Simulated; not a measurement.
# Si2H6BrF: molecular dynamics (part 1 of 3)

- system: Si2H6BrF
- method: RHF/def2-SVP

It belongs to a series of runs on one base structure; here: dynamics from the highest image of the converged band.

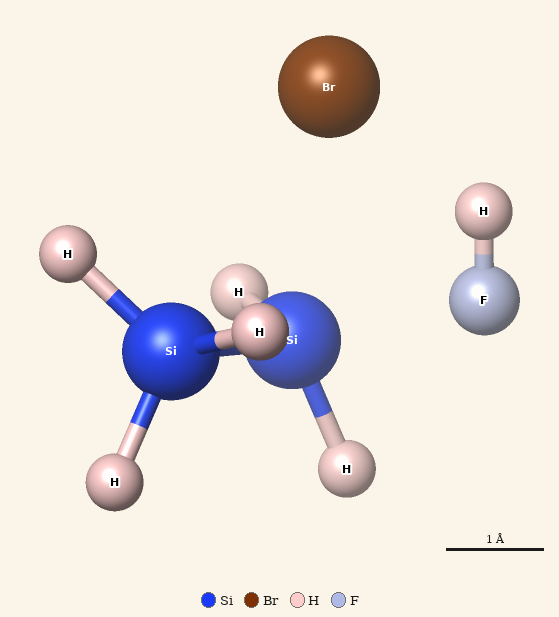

**Figure 1.** The starting structure (ball-and-stick view, seen at a tilt). Bond lengths as drawn: F–H 0.95 Å, H–Si 1.47 to 1.48 Å and Si–Si 2.36 Å.

Input:
```yaml
crystal:
  periodic: [false, false, false]
  atoms:
    - { symbol: Si, position_ang: [-0.359051, -0.849302, 0.147289] }
    - { symbol: Br, position_ang: [2.320956, -0.540104, -0.351294] }
    - { symbol: H, position_ang: [-0.265612, -2.071238, -0.657107] }
    - { symbol: H, position_ang: [-1.456367, -1.073854, 1.11693] }
    - { symbol: Si, position_ang: [-0.590968, 1.299043, -0.797315] }
    - { symbol: H, position_ang: [1.605299, -0.919778, 1.571327] }
    - { symbol: F, position_ang: [0.717972, -1.036584, 1.879452] }
    - { symbol: H, position_ang: [0.076952, 2.261648, 0.103628] }
    - { symbol: H, position_ang: [-0.008384, 1.31607, -2.151387] }
    - { symbol: H, position_ang: [-2.040699, 1.614202, -0.861321] }
basis:
  gaussian: { orbitals: def2-SVP }
hamiltonian:
  xc: hf
md:
  timestep: 0.5
  n_steps: 200
  ensemble: nve
  temperature: 300.0
  initial_velocities: maxwell_boltzmann
  seed: 6533
```

Machine: 2 threads of AMD EPYC (Zen 3), 16 GiB of memory available, shared host.

Launched with:
```bash
dft run input.yaml --threads 2 --pin off --max-ram 3072MiB --backend cpu --events-out ev --progress --plain --runs-dir out
```

The program's output:
```
Engine: dft, x86_64-unknown-linux-gnu
Functional definition: HF
  exchange = exact_x
  correlation = 0
1146 factors; integrals over basis functions are off by at most 2.9e-4 eV
mean field evaluation 1: about -88506.2233 eV, gradient 2.4e1 eV
mean field evaluation 2: about -88506.2444 eV, gradient 2.4e1 eV
mean field evaluation 4: about -88508.0925 eV, gradient 2.7e0 eV
mean field evaluation 8: about -88508.1225 eV, gradient 1.7e-4 eV
mean field -88508.12251884 eV, -3252.6135096072 hartree, gradient 1.8e-5 eV, S^2 0.000000; 0 other end points of the search recorded, 0 dependent functions left out
the calculation of the forces begins
reference -88508.12251884 eV, -3252.6135096072 hartree; 39, 39 occupied and 73, 73 virtual orbitals, 1146 factors
md step     0: t =     0.00 fs  T =   300.0 K  F+E_penalty+E_count = -88508.12251884 eV  E_kin = 0.310224 eV  conserved = -88507.81229484 eV  (33 SCF iters)
these checks for a lower state are left out or cut short: starts, cluster_reference, orbital_swaps, neighbouring_geometries, increment
1146 factors; integrals over basis functions are off by at most 2.9e-4 eV
mean field evaluation 16: about -88508.1148 eV, gradient 7.3e-4 eV
mean field -88508.11483054 eV, -3252.6132270674 hartree, gradient 1.2e-5 eV, S^2 0.000000; 0 other end points of the search recorded, 0 dependent functions left out
the calculation of the forces begins
reference -88508.11483054 eV, -3252.6132270674 hartree; 39, 39 occupied and 73, 73 virtual orbitals, 1146 factors
md step     1: t =     0.50 fs  T =   292.7 K  F+E_penalty+E_count = -88508.11483054 eV  E_kin = 0.302667 eV  conserved = -88507.81216344 eV  (32 SCF iters)
[... from here on the SCF iterations and repeated set-up lines of each step are left out, up to the last step ...]
md step     2: t =     1.00 fs  T =   272.4 K  F+E_penalty+E_count = -88508.09362420 eV  E_kin = 0.281733 eV  conserved = -88507.81189080 eV  (32 SCF iters)
md step     3: t =     1.50 fs  T =   243.2 K  F+E_penalty+E_count = -88508.06305376 eV  E_kin = 0.251515 eV  conserved = -88507.81153852 eV  (33 SCF iters)
md step     4: t =     2.00 fs  T =   210.2 K  F+E_penalty+E_count = -88508.02856178 eV  E_kin = 0.217379 eV  conserved = -88507.81118234 eV  (33 SCF iters)
md step     5: t =     2.50 fs  T =   178.7 K  F+E_penalty+E_count = -88507.99569019 eV  E_kin = 0.184797 eV  conserved = -88507.81089290 eV  (34 SCF iters)
md step     6: t =     3.00 fs  T =   153.0 K  F+E_penalty+E_count = -88507.96897665 eV  E_kin = 0.158261 eV  conserved = -88507.81071596 eV  (26 SCF iters)
md step     7: t =     3.50 fs  T =   135.9 K  F+E_penalty+E_count = -88507.95121973 eV  E_kin = 0.140554 eV  conserved = -88507.81066611 eV  (26 SCF iters)
md step     8: t =     4.00 fs  T =   128.1 K  F+E_penalty+E_count = -88507.94323764 eV  E_kin = 0.132511 eV  conserved = -88507.81072713 eV  (26 SCF iters)
md step     9: t =     4.50 fs  T =   128.8 K  F+E_penalty+E_count = -88507.94408179 eV  E_kin = 0.133212 eV  conserved = -88507.81086960 eV  (34 SCF iters)
md step    10: t =     5.00 fs  T =   135.8 K  F+E_penalty+E_count = -88507.95150722 eV  E_kin = 0.140449 eV  conserved = -88507.81105797 eV  (34 SCF iters)
md step    11: t =     5.50 fs  T =   146.3 K  F+E_penalty+E_count = -88507.96252675 eV  E_kin = 0.151266 eV  conserved = -88507.81126096 eV  (33 SCF iters)
md step    12: t =     6.00 fs  T =   157.1 K  F+E_penalty+E_count = -88507.97391201 eV  E_kin = 0.162458 eV  conserved = -88507.81145446 eV  (33 SCF iters)
md step    13: t =     6.50 fs  T =   165.3 K  F+E_penalty+E_count = -88507.98259804 eV  E_kin = 0.170979 eV  conserved = -88507.81161890 eV  (33 SCF iters)
md step    14: t =     7.00 fs  T =   168.5 K  F+E_penalty+E_count = -88507.98601269 eV  E_kin = 0.174276 eV  conserved = -88507.81173639 eV  (33 SCF iters)
md step    15: t =     7.50 fs  T =   165.0 K  F+E_penalty+E_count = -88507.98237476 eV  E_kin = 0.170587 eV  conserved = -88507.81178762 eV  (33 SCF iters)
md step    16: t =     8.00 fs  T =   154.0 K  F+E_penalty+E_count = -88507.97100007 eV  E_kin = 0.159245 eV  conserved = -88507.81175490 eV  (32 SCF iters)
md step    17: t =     8.50 fs  T =   136.3 K  F+E_penalty+E_count = -88507.95259149 eV  E_kin = 0.140969 eV  conserved = -88507.81162272 eV  (33 SCF iters)
md step    18: t =     9.00 fs  T =   114.2 K  F+E_penalty+E_count = -88507.92944087 eV  E_kin = 0.118050 eV  conserved = -88507.81139104 eV  (33 SCF iters)
md step    19: t =     9.50 fs  T =    91.2 K  F+E_penalty+E_count = -88507.90537892 eV  E_kin = 0.094291 eV  conserved = -88507.81108772 eV  (33 SCF iters)
md step    20: t =    10.00 fs  T =    72.1 K  F+E_penalty+E_count = -88507.88530558 eV  E_kin = 0.074533 eV  conserved = -88507.81077244 eV  (34 SCF iters)
md step    21: t =    10.50 fs  T =    61.6 K  F+E_penalty+E_count = -88507.87423592 eV  E_kin = 0.063707 eV  conserved = -88507.81052867 eV  (25 SCF iters)
md step    22: t =    11.00 fs  T =    63.4 K  F+E_penalty+E_count = -88507.87600149 eV  E_kin = 0.065563 eV  conserved = -88507.81043846 eV  (26 SCF iters)
md step    23: t =    11.50 fs  T =    78.8 K  F+E_penalty+E_count = -88507.89199633 eV  E_kin = 0.081448 eV  conserved = -88507.81054838 eV  (26 SCF iters)
md step    24: t =    12.00 fs  T =   106.0 K  F+E_penalty+E_count = -88507.92047644 eV  E_kin = 0.109632 eV  conserved = -88507.81084460 eV  (24 SCF iters)
md step    25: t =    12.50 fs  T =   140.7 K  F+E_penalty+E_count = -88507.95677931 eV  E_kin = 0.145527 eV  conserved = -88507.81125268 eV  (26 SCF iters)
md step    26: t =    13.00 fs  T =   176.8 K  F+E_penalty+E_count = -88507.99446004 eV  E_kin = 0.182794 eV  conserved = -88507.81166640 eV  (33 SCF iters)
md step    27: t =    13.50 fs  T =   207.9 K  F+E_penalty+E_count = -88508.02693669 eV  E_kin = 0.214952 eV  conserved = -88507.81198493 eV  (33 SCF iters)
md step    28: t =    14.00 fs  T =   229.1 K  F+E_penalty+E_count = -88508.04906700 eV  E_kin = 0.236924 eV  conserved = -88507.81214299 eV  (32 SCF iters)
md step    29: t =    14.50 fs  T =   238.0 K  F+E_penalty+E_count = -88508.05818789 eV  E_kin = 0.246065 eV  conserved = -88507.81212326 eV  (32 SCF iters)
md step    30: t =    15.00 fs  T =   234.5 K  F+E_penalty+E_count = -88508.05442531 eV  E_kin = 0.242476 eV  conserved = -88507.81194939 eV  (32 SCF iters)
md step    31: t =    15.50 fs  T =   221.1 K  F+E_penalty+E_count = -88508.04035254 eV  E_kin = 0.228679 eV  conserved = -88507.81167331 eV  (32 SCF iters)
md step    32: t =    16.00 fs  T =   202.0 K  F+E_penalty+E_count = -88508.02019945 eV  E_kin = 0.208841 eV  conserved = -88507.81135813 eV  (33 SCF iters)
md step    33: t =    16.50 fs  T =   181.6 K  F+E_penalty+E_count = -88507.99885230 eV  E_kin = 0.187785 eV  conserved = -88507.81106777 eV  (32 SCF iters)
md step    34: t =    17.00 fs  T =   164.4 K  F+E_penalty+E_count = -88507.98084090 eV  E_kin = 0.169985 eV  conserved = -88507.81085580 eV  (26 SCF iters)
md step    35: t =    17.50 fs  T =   153.5 K  F+E_penalty+E_count = -88507.96949065 eV  E_kin = 0.158735 eV  conserved = -88507.81075590 eV  (26 SCF iters)
md step    36: t =    18.00 fs  T =   150.5 K  F+E_penalty+E_count = -88507.96638298 eV  E_kin = 0.155607 eV  conserved = -88507.81077647 eV  (25 SCF iters)
md step    37: t =    18.50 fs  T =   155.0 K  F+E_penalty+E_count = -88507.97121264 eV  E_kin = 0.160312 eV  conserved = -88507.81090077 eV  (26 SCF iters)
md step    38: t =    19.00 fs  T =   165.3 K  F+E_penalty+E_count = -88507.98204421 eV  E_kin = 0.170952 eV  conserved = -88507.81109245 eV  (26 SCF iters)
md step    39: t =    19.50 fs  T =   178.5 K  F+E_penalty+E_count = -88507.99587436 eV  E_kin = 0.184567 eV  conserved = -88507.81130707 eV  (34 SCF iters)
md step    40: t =    20.00 fs  T =   191.3 K  F+E_penalty+E_count = -88508.00932826 eV  E_kin = 0.197824 eV  conserved = -88507.81150386 eV  (33 SCF iters)
md step    41: t =    20.50 fs  T =   200.8 K  F+E_penalty+E_count = -88508.01930409 eV  E_kin = 0.207649 eV  conserved = -88507.81165520 eV  (32 SCF iters)
md step    42: t =    21.00 fs  T =   204.7 K  F+E_penalty+E_count = -88508.02342474 eV  E_kin = 0.211676 eV  conserved = -88507.81174871 eV  (33 SCF iters)
md step    43: t =    21.50 fs  T =   201.6 K  F+E_penalty+E_count = -88508.02025597 eV  E_kin = 0.208473 eV  conserved = -88507.81178252 eV  (32 SCF iters)
md step    44: t =    22.00 fs  T =   191.1 K  F+E_penalty+E_count = -88508.00935395 eV  E_kin = 0.197597 eV  conserved = -88507.81175699 eV  (33 SCF iters)
md step    45: t =    22.50 fs  T =   173.7 K  F+E_penalty+E_count = -88507.99126468 eV  E_kin = 0.179594 eV  conserved = -88507.81167061 eV  (32 SCF iters)
md step    46: t =    23.00 fs  T =   150.9 K  F+E_penalty+E_count = -88507.96755528 eV  E_kin = 0.156038 eV  conserved = -88507.81151700 eV  (32 SCF iters)
md step    47: t =    23.50 fs  T =   125.3 K  F+E_penalty+E_count = -88507.94086817 eV  E_kin = 0.129571 eV  conserved = -88507.81129762 eV  (32 SCF iters)
md step    48: t =    24.00 fs  T =   100.4 K  F+E_penalty+E_count = -88507.91484488 eV  E_kin = 0.103809 eV  conserved = -88507.81103545 eV  (32 SCF iters)
md step    49: t =    24.50 fs  T =    80.2 K  F+E_penalty+E_count = -88507.89373682 eV  E_kin = 0.082958 eV  conserved = -88507.81077913 eV  (32 SCF iters)
md step    50: t =    25.00 fs  T =    68.7 K  F+E_penalty+E_count = -88507.88162780 eV  E_kin = 0.071032 eV  conserved = -88507.81059589 eV  (26 SCF iters)
md step    51: t =    25.50 fs  T =    68.5 K  F+E_penalty+E_count = -88507.88139558 eV  E_kin = 0.070847 eV  conserved = -88507.81054864 eV  (26 SCF iters)
md step    52: t =    26.00 fs  T =    80.4 K  F+E_penalty+E_count = -88507.89375911 eV  E_kin = 0.083091 eV  conserved = -88507.81066796 eV  (25 SCF iters)
md step    53: t =    26.50 fs  T =   102.4 K  F+E_penalty+E_count = -88507.91682456 eV  E_kin = 0.105890 eV  conserved = -88507.81093415 eV  (26 SCF iters)
md step    54: t =    27.00 fs  T =   130.7 K  F+E_penalty+E_count = -88507.94639055 eV  E_kin = 0.135108 eV  conserved = -88507.81128254 eV  (33 SCF iters)
md step    55: t =    27.50 fs  T =   159.9 K  F+E_penalty+E_count = -88507.97694894 eV  E_kin = 0.165323 eV  conserved = -88507.81162616 eV  (33 SCF iters)
md step    56: t =    28.00 fs  T =   184.9 K  F+E_penalty+E_count = -88508.00303467 eV  E_kin = 0.191151 eV  conserved = -88507.81188397 eV  (32 SCF iters)
md step    57: t =    28.50 fs  T =   201.6 K  F+E_penalty+E_count = -88508.02048349 eV  E_kin = 0.208479 eV  conserved = -88507.81200406 eV  (32 SCF iters)
md step    58: t =    29.00 fs  T =   208.2 K  F+E_penalty+E_count = -88508.02726007 eV  E_kin = 0.215289 eV  conserved = -88507.81197116 eV  (32 SCF iters)
md step    59: t =    29.50 fs  T =   204.9 K  F+E_penalty+E_count = -88508.02372836 eV  E_kin = 0.211925 eV  conserved = -88507.81180297 eV  (32 SCF iters)
md step    60: t =    30.00 fs  T =   194.2 K  F+E_penalty+E_count = -88508.01240040 eV  E_kin = 0.200858 eV  conserved = -88507.81154212 eV  (32 SCF iters)
md step    61: t =    30.50 fs  T =   179.9 K  F+E_penalty+E_count = -88507.99727741 eV  E_kin = 0.186030 eV  conserved = -88507.81124695 eV  (32 SCF iters)
md step    62: t =    31.00 fs  T =   166.3 K  F+E_penalty+E_count = -88507.98292483 eV  E_kin = 0.171941 eV  conserved = -88507.81098335 eV  (32 SCF iters)
md step    63: t =    31.50 fs  T =   157.3 K  F+E_penalty+E_count = -88507.97344208 eV  E_kin = 0.162633 eV  conserved = -88507.81080880 eV  (24 SCF iters)
md step    64: t =    32.00 fs  T =   155.5 K  F+E_penalty+E_count = -88507.97155087 eV  E_kin = 0.160792 eV  conserved = -88507.81075907 eV  (24 SCF iters)
md step    65: t =    32.50 fs  T =   161.7 K  F+E_penalty+E_count = -88507.97803040 eV  E_kin = 0.167193 eV  conserved = -88507.81083765 eV  (26 SCF iters)
md step    66: t =    33.00 fs  T =   174.7 K  F+E_penalty+E_count = -88507.99166330 eV  E_kin = 0.180649 eV  conserved = -88507.81101381 eV  (25 SCF iters)
md step    67: t =    33.50 fs  T =   191.9 K  F+E_penalty+E_count = -88508.00969551 eV  E_kin = 0.198459 eV  conserved = -88507.81123699 eV  (34 SCF iters)
md step    68: t =    34.00 fs  T =   210.0 K  F+E_penalty+E_count = -88508.02861536 eV  E_kin = 0.217161 eV  conserved = -88507.81145477 eV  (33 SCF iters)
md step    69: t =    34.50 fs  T =   225.7 K  F+E_penalty+E_count = -88508.04497222 eV  E_kin = 0.233344 eV  conserved = -88507.81162849 eV  (32 SCF iters)
md step    70: t =    35.00 fs  T =   236.2 K  F+E_penalty+E_count = -88508.05599733 eV  E_kin = 0.244258 eV  conserved = -88507.81173909 eV  (33 SCF iters)
md step    71: t =    35.50 fs  T =   240.0 K  F+E_penalty+E_count = -88508.05992830 eV  E_kin = 0.248144 eV  conserved = -88507.81178479 eV  (33 SCF iters)
md step    72: t =    36.00 fs  T =   236.2 K  F+E_penalty+E_count = -88508.05606983 eV  E_kin = 0.244298 eV  conserved = -88507.81177173 eV  (32 SCF iters)
md step    73: t =    36.50 fs  T =   225.3 K  F+E_penalty+E_count = -88508.04470630 eV  E_kin = 0.232998 eV  conserved = -88507.81170844 eV  (32 SCF iters)
md step    74: t =    37.00 fs  T =   208.3 K  F+E_penalty+E_count = -88508.02697355 eV  E_kin = 0.215373 eV  conserved = -88507.81160078 eV  (32 SCF iters)
md step    75: t =    37.50 fs  T =   186.9 K  F+E_penalty+E_count = -88508.00475724 eV  E_kin = 0.193306 eV  conserved = -88507.81145075 eV  (32 SCF iters)
md step    76: t =    38.00 fs  T =   163.8 K  F+E_penalty+E_count = -88507.98061803 eV  E_kin = 0.169353 eV  conserved = -88507.81126496 eV  (32 SCF iters)
md step    77: t =    38.50 fs  T =   141.8 K  F+E_penalty+E_count = -88507.95765579 eV  E_kin = 0.146595 eV  conserved = -88507.81106071 eV  (26 SCF iters)
md step    78: t =    39.00 fs  T =   124.1 K  F+E_penalty+E_count = -88507.93920377 eV  E_kin = 0.128331 eV  conserved = -88507.81087241 eV  (25 SCF iters)
md step    79: t =    39.50 fs  T =   113.7 K  F+E_penalty+E_count = -88507.92827365 eV  E_kin = 0.117525 eV  conserved = -88507.81074817 eV  (26 SCF iters)
md step    80: t =    40.00 fs  T =   112.3 K  F+E_penalty+E_count = -88507.92681357 eV  E_kin = 0.116079 eV  conserved = -88507.81073421 eV  (24 SCF iters)
md step    81: t =    40.50 fs  T =   120.1 K  F+E_penalty+E_count = -88507.93501517 eV  E_kin = 0.124162 eV  conserved = -88507.81085275 eV  (24 SCF iters)
md step    82: t =    41.00 fs  T =   135.3 K  F+E_penalty+E_count = -88507.95099349 eV  E_kin = 0.139908 eV  conserved = -88507.81108565 eV  (25 SCF iters)
md step    83: t =    41.50 fs  T =   154.4 K  F+E_penalty+E_count = -88507.97107215 eV  E_kin = 0.159695 eV  conserved = -88507.81137708 eV  (32 SCF iters)
md step    84: t =    42.00 fs  T =   173.1 K  F+E_penalty+E_count = -88507.99065059 eV  E_kin = 0.179000 eV  conserved = -88507.81165095 eV  (32 SCF iters)
md step    85: t =    42.50 fs  T =   187.2 K  F+E_penalty+E_count = -88508.00538462 eV  E_kin = 0.193549 eV  conserved = -88507.81183517 eV  (32 SCF iters)
md step    86: t =    43.00 fs  T =   193.8 K  F+E_penalty+E_count = -88508.01229809 eV  E_kin = 0.200414 eV  conserved = -88507.81188441 eV  (32 SCF iters)
md step    87: t =    43.50 fs  T =   192.2 K  F+E_penalty+E_count = -88508.01049296 eV  E_kin = 0.198701 eV  conserved = -88507.81179151 eV  (32 SCF iters)
md step    88: t =    44.00 fs  T =   183.4 K  F+E_penalty+E_count = -88508.00128484 eV  E_kin = 0.189700 eV  conserved = -88507.81158447 eV  (32 SCF iters)
md step    89: t =    44.50 fs  T =   170.6 K  F+E_penalty+E_count = -88507.98777950 eV  E_kin = 0.176461 eV  conserved = -88507.81131837 eV  (32 SCF iters)
md step    90: t =    45.00 fs  T =   157.6 K  F+E_penalty+E_count = -88507.97403540 eV  E_kin = 0.162978 eV  conserved = -88507.81105713 eV  (33 SCF iters)
md step    91: t =    45.50 fs  T =   148.2 K  F+E_penalty+E_count = -88507.96406257 eV  E_kin = 0.153203 eV  conserved = -88507.81085943 eV  (32 SCF iters)
md step    92: t =    46.00 fs  T =   145.2 K  F+E_penalty+E_count = -88507.96090968 eV  E_kin = 0.150146 eV  conserved = -88507.81076365 eV  (32 SCF iters)
md step    93: t =    46.50 fs  T =   150.2 K  F+E_penalty+E_count = -88507.96606071 eV  E_kin = 0.155280 eV  conserved = -88507.81078030 eV  (33 SCF iters)
md step    94: t =    47.00 fs  T =   162.8 K  F+E_penalty+E_count = -88507.97925542 eV  E_kin = 0.168362 eV  conserved = -88507.81089348 eV  (32 SCF iters)
md step    95: t =    47.50 fs  T =   181.5 K  F+E_penalty+E_count = -88507.99872092 eV  E_kin = 0.187652 eV  conserved = -88507.81106903 eV  (32 SCF iters)
md step    96: t =    48.00 fs  T =   203.5 K  F+E_penalty+E_count = -88508.02169384 eV  E_kin = 0.210428 eV  conserved = -88507.81126588 eV  (32 SCF iters)
md step    97: t =    48.50 fs  T =   225.9 K  F+E_penalty+E_count = -88508.04505729 eV  E_kin = 0.233610 eV  conserved = -88507.81144747 eV  (33 SCF iters)
md step    98: t =    49.00 fs  T =   246.0 K  F+E_penalty+E_count = -88508.06592226 eV  E_kin = 0.254334 eV  conserved = -88507.81158831 eV  (32 SCF iters)
md step    99: t =    49.50 fs  T =   261.5 K  F+E_penalty+E_count = -88508.08204170 eV  E_kin = 0.270365 eV  conserved = -88507.81167633 eV  (32 SCF iters)
md step   100: t =    50.00 fs  T =   271.1 K  F+E_penalty+E_count = -88508.09201793 eV  E_kin = 0.280307 eV  conserved = -88507.81171129 eV  (32 SCF iters)
md step   101: t =    50.50 fs  T =   274.3 K  F+E_penalty+E_count = -88508.09532896 eV  E_kin = 0.283629 eV  conserved = -88507.81169950 eV  (32 SCF iters)
md step   102: t =    51.00 fs  T =   271.4 K  F+E_penalty+E_count = -88508.09224586 eV  E_kin = 0.280600 eV  conserved = -88507.81164631 eV  (32 SCF iters)
md step   103: t =    51.50 fs  T =   263.2 K  F+E_penalty+E_count = -88508.08373426 eV  E_kin = 0.272178 eV  conserved = -88507.81155651 eV  (32 SCF iters)
md step   104: t =    52.00 fs  T =   251.4 K  F+E_penalty+E_count = -88508.07138541 eV  E_kin = 0.259955 eV  conserved = -88507.81143032 eV  (32 SCF iters)
md step   105: t =    52.50 fs  T =   238.0 K  F+E_penalty+E_count = -88508.05738441 eV  E_kin = 0.246115 eV  conserved = -88507.81126935 eV  (33 SCF iters)
md step   106: t =    53.00 fs  T =   225.6 K  F+E_penalty+E_count = -88508.04442644 eV  E_kin = 0.233337 eV  conserved = -88507.81108976 eV  (32 SCF iters)
```

Time and hardware: the run behind this (10 atoms in its input) took 5.4 min on 2 threads of AMD EPYC 7R13 (Zen 3). The machine was shared, and the program was a development build.
